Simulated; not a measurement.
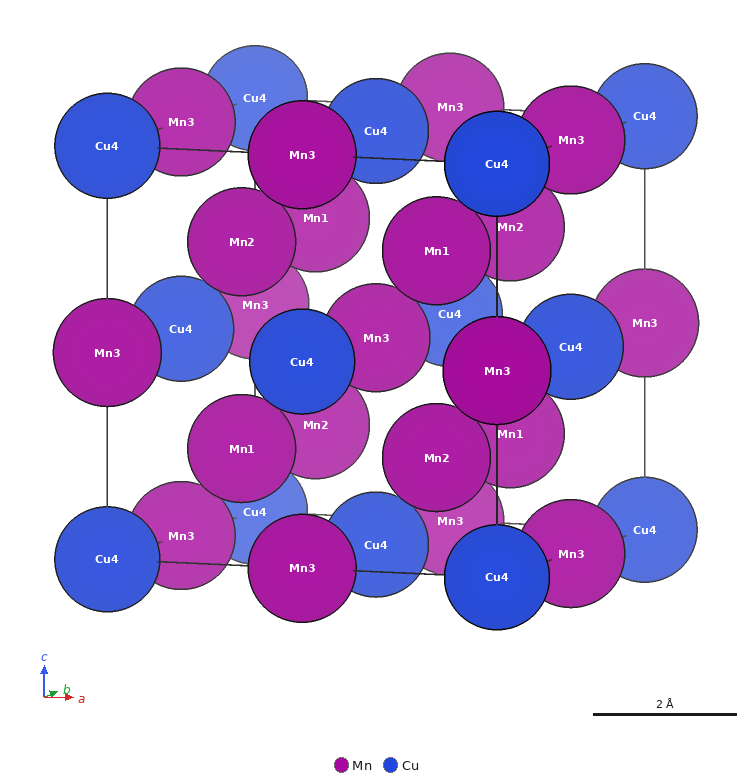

**Figure 1.** The structure as given in the input (spheres-only view of the cell 4 times as large as that of the calculation, set on its symmetry axes, seen slightly off an axis; atoms are numbered from 1 in the order of the input).

**Mn3Cu: one change and its effect**

System: Mn3Cu (Fm-3m, 4 atoms in the cell).
Method of run A: DFT PBE, scalar-relativistic, plane waves, PAW, spin-polarised.

The structure was built on a prototype by a generator; it need not be a known phase. Text and figures count atoms from 1; the logs count them from 0 in places.

### The input, run A
```yaml
crystal:
  lattice:
    - [0.0, 2.9196133028, 2.9196133028]
    - [2.9196133028, 0.0, 2.9196133028]
    - [2.9196133028, 2.9196133028, 0.0]
  atoms:
    - { symbol: Mn, position: [0.25, 0.25, 0.25] }
    - { symbol: Mn, position: [0.75, 0.75, 0.75] }
    - { symbol: Mn, position: [0.5, 0.5, 0.5] }
    - { symbol: Cu, position: [0.0, 0.0, 0.0] }
basis:
  ecutwfc: 420
kpoints:
  mp_grid: { grid: [12, 12, 12] }
hamiltonian:
  xc: pbe
scf:
  occupations: { method: gaussian, width: 0.1 }
  lower_state_search: "off"
output:
  forces: true
  stress: true
  eigenvalues: true
magnetization:
  spin_polarized: true
  initial_magnetization: 0.0
  spin_locking: { lock_magnetization: hard }
```

Launched with:
```bash
dft run input.yaml --threads 1 --pin off --max-ram 2560MiB --backend cpu --events-out ev --progress --plain --runs-dir out
```

Hardware: 1 thread of Intel Xeon (Granite Rapids), 32 GiB of memory available, shared host.

### Output, shortened to warnings, some set-up lines, iterations and results (run A)
```
Warning: output.stress: scf.convergence.dr2_threshold = 1e-7 eV (the SCF's general default) is looser than the 4e-10 eV advised for a printed stress (1e-10 eV for each atom of the cell: 4). What an SCF threshold leaves in a stress goes as its square root, and in the free energy as the threshold itself, and one threshold admits the most on a small cell: of the crystals measured, under no hybrid …
Basis set: ecut = 420 eV, 941 PW (Γ), exchange–correlation on 60×60×60 points (8 copies of the dense FFT grid, shifted against one another)
Symmetry: 48 space group operations
k-points: 72 of 1728
Initial density: superposition of atomic densities (chi_scale 0.1, normalization cell, long waves kept (reshape's long-wave potential 0.00 eV rms))
[...]
SCF iter   1: F=—  HF=-18354.338029 eV  |F-HF|=—  |Δ(HF+E_count)|=         —  Δρ=7.02e-1 (↑7.02e-1 ↓7.02e-1)  dr2=9.28e2  dr2_m=0.00e0  M=0.000 μB ∫|m|=0.000 μB  β_m=0.30  …
SCF iter   2: F=—  HF=-18377.450807 eV  |F-HF|=—  |Δ(HF+E_count)|=    2.31e1  Δρ=3.54e-1 (↑3.54e-1 ↓3.54e-1)  dr2=1.58e2  dr2_m=0.00e0  M=0.000 μB ∫|m|=0.000 μB  β_m=0.25  …
SCF iter   3: F=—  HF=-18333.749849 eV  |F-HF|=—  |Δ(HF+E_count)|=    4.37e1  Δρ=2.17e-1 (↑2.17e-1 ↓2.17e-1)  dr2=5.87e1  dr2_m=0.00e0  M=0.000 μB ∫|m|=0.000 μB  β_m=0.47  …
SCF iter   4: F=—  HF=-18322.474887 eV  |F-HF|=—  |Δ(HF+E_count)|=    1.13e1  Δρ=1.79e-1 (↑1.79e-1 ↓1.79e-1)  dr2=7.02e1  dr2_m=0.00e0  M=0.000 μB ∫|m|=0.000 μB  β_m=0.31  …
SCF iter   5: F=—  HF=-18319.741262 eV  |F-HF|=—  |Δ(HF+E_count)|=    2.73e0  Δρ=4.77e-2 (↑4.77e-2 ↓4.77e-2)  dr2=3.90e0  dr2_m=0.00e0  M=0.000 μB ∫|m|=0.000 μB  β_m=0.65  …
[... 6 lines ...]
SCF iter  12: F=—  HF=-18319.919185 eV  |F-HF|=—  |Δ(HF+E_count)|=   3.26e-6  Δρ=1.47e-4 (↑1.47e-4 ↓1.47e-4)  dr2=3.86e-5  dr2_m=0.00e0  M=0.000 μB ∫|m|=0.000 μB  β_m=0.95  …
SCF iter  13: F=—  HF=-18319.919182 eV  |F-HF|=—  |Δ(HF+E_count)|=   3.11e-6  Δρ=3.34e-5 (↑3.34e-5 ↓3.34e-5)  dr2=2.16e-6  dr2_m=0.00e0  M=0.000 μB ∫|m|=0.000 μB  β_m=0.97  …
SCF iter  14: F=—  HF=-18319.919181 eV  |F-HF|=—  |Δ(HF+E_count)|=   1.18e-7  Δρ=2.27e-5 (↑2.27e-5 ↓2.27e-5)  dr2=1.16e-6  dr2_m=0.00e0  M=0.000 μB ∫|m|=0.000 μB  β_m=0.77  …
SCF iter  15: F=-18319.919181 eV  HF=-18319.919181 eV  |F-HF|=1.81e-8  |Δ(HF+E_count)|=   3.88e-8  Δρ=4.16e-6 (↑4.16e-6 ↓4.16e-6)  dr2=2.32e-8  dr2_m=0.00e0  M=0.000 μB …
SCF 1 converged in 15 iterations: F = -18319.919181 eV  dr2 = 2.32e-8
SCF converged after 15 iterations
Stability checked in part: among states of this total moment the steps that led to this state did not find it unstable. No probe was made; neither looks for a lower state of another moment (fixed_total_moment; see scf.lower_state_search)
Magnetization: 0.0000 μB (32.0000 up, 32.0000 down)
Absolute magnetization: 0.0000 μB (∫|ρ↑−ρ↓|)
Spin contamination: 0.0000 ħ² per cell (⟨S²⟩ above its minimum at these occupations)
Per-site moments (μB) at R_I (Å): [(0.0, 1.042989456898863), (0.0, 1.042989456898863), (0.0, 1.042989456898863), (0.0, 1.042989456898863)]
Free energy (F): -18319.919181 eV
Harris-Foulkes:  -18319.919181 eV  (|F-HF|=1.81e-8)
Internal energy: -18319.884827 eV  (E = F + TS)
E sigma→0 (E₀):  -18319.902004 eV
Entropy (-TS):   -0.034354 eV (-8.589 meV/atom)
Fermi energy:    16.873794 (↑ 16.873794, ↓ 16.873794) eV
--- Per-component energies (eV) ---
  E_band       = -986.445152
  E_kinetic    = 1211.164328
  E_local      = -9393.070318  (includes V_loc(G=0)·N_el)
  E_nonlocal   = 1099.967094
  E_hartree    = 3988.201920
  E_xc         = -431.244688
  E_vxc        = -553.036007  (∫ρ·V_xc dr)
  E_paw        = -5550.544220  (= ΣΔE_a)
  E_vpaw       = -1327.883585  (= ΣTr[D̂ρ^β])
  E_aug_tail   = 0.000228  (compensation charges beyond the density's cutoff)
  E_ewald      = -9244.359171
  E_smearing   = -0.034354  (= −TS)
  E_closure    = -0.000000  (closes the sum)
  Σ components = -18319.919181   (vs F -18319.919181, Δ=0.00e0)
--- Forces (eV/Å), atoms counted from 1 ---
  atom   1  Mn     0.00000000     0.00000000    -0.00000000
  atom   2  Mn     0.00000000     0.00000000    -0.00000000
  atom   3  Mn     0.00000000     0.00000000     0.00000000
  atom   4  Cu    -0.00000000     0.00000000     0.00000000
  max |Σ_I F_I| component: 4.16e-17 eV/Å
--- Stress (GPa, compression-positive) ---
      -21.525954      -0.000000      -0.000000
       -0.000000     -21.525954       0.000000
       -0.000000       0.000000     -21.525954
  P = ⅓ Tr σ = -21.5260 GPa (-215.260 kbar)
```

For run B the input was changed thus:
```diff
-  initial_magnetization: 0.0
+  initial_magnetization: 7.5
```

Predict how the results change.

The total moment is fixed by the input in run A and run B, so the state need not be the lowest. With the same functional and potentials, run B lies 90.2 meV per atom lower. The net moment of the cell goes from 0.00 to 7.50 μB. The pressure goes from −21.53 to 1.54 GPa. The SCF takes 18 iterations against 15. On the same kind of shared host run B took about 2.2 times as long.

### Output, shortened to warnings, some set-up lines, iterations and results (run B)
```
Warning: output.stress: scf.convergence.dr2_threshold = 1e-7 eV (the SCF's general default) is looser than the 4e-10 eV advised for a printed stress (1e-10 eV for each atom of the cell: 4). What an SCF threshold leaves in a stress goes as its square root, and in the free energy as the threshold itself, and one threshold admits the most on a small cell: of the crystals measured, under no hybrid …
Basis set: ecut = 420 eV, 941 PW (Γ), exchange–correlation on 60×60×60 points (8 copies of the dense FFT grid, shifted against one another)
Symmetry: 48 space group operations
k-points: 72 of 1728
Initial density: superposition of atomic densities (chi_scale 0.1, normalization cell)
[...]
SCF iter   1: F=—  HF=-18331.444986 eV  |F-HF|=—  |Δ(HF+E_count)|=         —  Δρ=4.62e-1 (↑4.08e-1 ↓4.62e-1)  dr2=3.39e2  dr2_m=6.55e-1  M=7.500 μB ∫|m|=7.534 μB  β_m=0.30  …
SCF iter   2: F=—  HF=-18341.217027 eV  |F-HF|=—  |Δ(HF+E_count)|=    9.77e0  Δρ=3.64e-1 (↑1.20e-1 ↓3.64e-1)  dr2=6.53e1  dr2_m=8.87e0  M=7.500 μB ∫|m|=7.502 μB  β_m=0.25  …
SCF iter   3: F=—  HF=-18323.276691 eV  |F-HF|=—  |Δ(HF+E_count)|=    1.79e1  Δρ=2.36e-1 (↑5.04e-2 ↓2.36e-1)  dr2=2.00e1  dr2_m=5.86e0  M=7.500 μB ∫|m|=7.523 μB  β_m=0.62  …
SCF iter   4: F=—  HF=-18323.846891 eV  |F-HF|=—  |Δ(HF+E_count)|=   5.70e-1  Δρ=2.17e-1 (↑1.47e-1 ↓2.17e-1)  dr2=6.98e1  dr2_m=9.69e-1  M=7.500 μB ∫|m|=7.511 μB  β_m=0.48  …
SCF iter   5: F=—  HF=-18320.843755 eV  |F-HF|=—  |Δ(HF+E_count)|=    3.00e0  Δρ=1.19e-1 (↑1.19e-1 ↓6.87e-2)  dr2=1.72e1  dr2_m=3.80e-1  M=7.500 μB ∫|m|=7.595 μB  β_m=0.44  …
[... 9 lines ...]
SCF iter  15: F=—  HF=-18320.279889 eV  |F-HF|=—  |Δ(HF+E_count)|=   5.50e-6  Δρ=9.05e-5 (↑3.99e-5 ↓9.05e-5)  dr2=3.14e-6  dr2_m=1.12e-6  M=7.500 μB ∫|m|=7.792 μB  β_m=0.96  …
SCF iter  16: F=—  HF=-18320.279889 eV  |F-HF|=—  |Δ(HF+E_count)|=   3.82e-7  Δρ=4.84e-5 (↑2.48e-5 ↓4.84e-5)  dr2=1.89e-6  dr2_m=1.48e-7  M=7.500 μB ∫|m|=7.792 μB  β_m=0.98  …
SCF iter  17: F=—  HF=-18320.279889 eV  |F-HF|=—  |Δ(HF+E_count)|=   9.35e-8  Δρ=1.45e-5 (↑8.20e-6 ↓1.45e-5)  dr2=1.76e-7  dr2_m=9.87e-9  M=7.500 μB ∫|m|=7.792 μB  β_m=0.93  …
SCF iter  18: F=-18320.279889 eV  HF=-18320.279889 eV  |F-HF|=2.41e-8  |Δ(HF+E_count)|=   1.24e-8  Δρ=4.27e-6 (↑4.19e-6 ↓4.27e-6)  dr2=1.84e-8  dr2_m=9.87e-10  M=7.500 μB …
SCF 1 converged in 18 iterations: F = -18320.279889 eV  dr2 = 1.84e-8
SCF converged after 18 iterations
Stability checked in part: among states of this total moment the steps that led to this state did not find it unstable. No probe was made; neither looks for a lower state of another moment (fixed_total_moment; see scf.lower_state_search)
Magnetization: 7.5000 μB (35.7500 up, 28.2500 down)
Absolute magnetization: 7.8820 μB (∫|ρ↑−ρ↓|, with the PAW one-centre terms)
Spin contamination: 0.4275 ħ² per cell (⟨S²⟩ above its minimum at these occupations)
Per-site moments (μB) at R_I (Å): [(3.1607797718053288, 1.042989456898863), (3.160779771805328, 1.042989456898863), (0.589327674625114, 1.042989456898863), (0.2637480134180595, 1.042989456898863)]
Free energy (F): -18320.279889 eV
Harris-Foulkes:  -18320.279889 eV  (|F-HF|=2.41e-8)
Internal energy: -18320.255949 eV  (E = F + TS)
E sigma→0 (E₀):  -18320.267919 eV
Entropy (-TS):   -0.023940 eV (-5.985 meV/atom)
Fermi energy:    17.057764 (↑ 17.298926, ↓ 16.816601) eV
--- Per-component energies (eV) ---
  E_band       = -971.117073
  E_kinetic    = 1212.897171
  E_local      = -9418.348433  (includes V_loc(G=0)·N_el)
  E_nonlocal   = 1113.087887
  E_hartree    = 4006.835598
  E_xc         = -431.356511
  E_vxc        = -553.117111  (∫ρ·V_xc dr)
  E_paw        = -5559.012720  (= ΣΔE_a)
  E_vpaw       = -1339.325118  (= ΣTr[D̂ρ^β])
  E_aug_tail   = 0.000229  (compensation charges beyond the density's cutoff)
  E_ewald      = -9244.359171
  E_smearing   = -0.023940  (= −TS)
  E_closure    = -0.000000  (closes the sum)
  Σ components = -18320.279889   (vs F -18320.279889, Δ=0.00e0)
--- Forces (eV/Å), atoms counted from 1 ---
  atom   1  Mn     0.00000000     0.00000000    -0.00000000
  atom   2  Mn     0.00000000     0.00000000    -0.00000000
  atom   3  Mn     0.00000000    -0.00000000     0.00000000
  atom   4  Cu    -0.00000000     0.00000000    -0.00000000
  max |Σ_I F_I| component: 1.85e-17 eV/Å
--- Stress (GPa, compression-positive) ---
        1.536032       0.000000       0.000000
       -0.000000       1.536032      -0.000000
       -0.000000      -0.000000       1.536032
  P = ⅓ Tr σ = 1.5360 GPa (15.360 kbar)
```

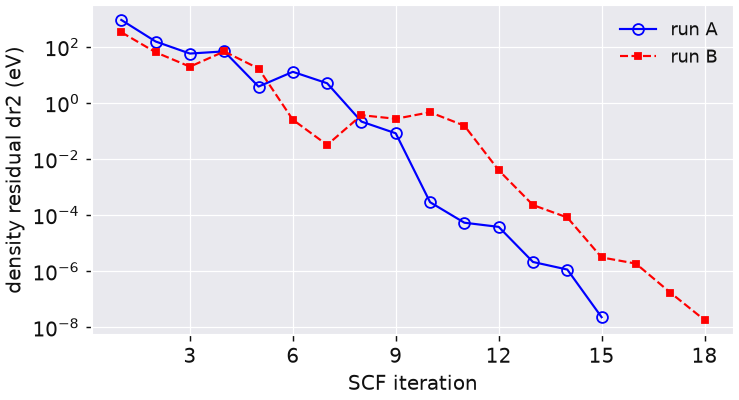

**Figure 2.** Convergence of the two runs: density residual dr2 against the SCF iteration. Run A takes 15 iterations in all, and run B takes 18.

### The two runs side by side

```csv
quantity,run A,run B
outcome,converged,converged
free energy per atom (eV),−4579.9798,−4580.0700
"energy per atom, smearing taken to zero (eV)",−4579.9755,−4580.0670
gap on the mesh (eV),0.00,0.00
net moment of the cell (μB),0.00,7.50
absolute moment of the cell (μB),0.00,7.88
pressure (GPa),−21.53,1.54
largest force (eV/Å),0.000,0.000
SCF iterations,15,18
irreducible k-points,72,72
plane waves at Γ,941,941
wall time (shared host),6.3 s,14 s
```

For both runs: Warnings: the SCF threshold is looser than advised for the printed stress. For run A: The cell is under a tension of 22 GPa at this level, so it is not at its equilibrium volume.
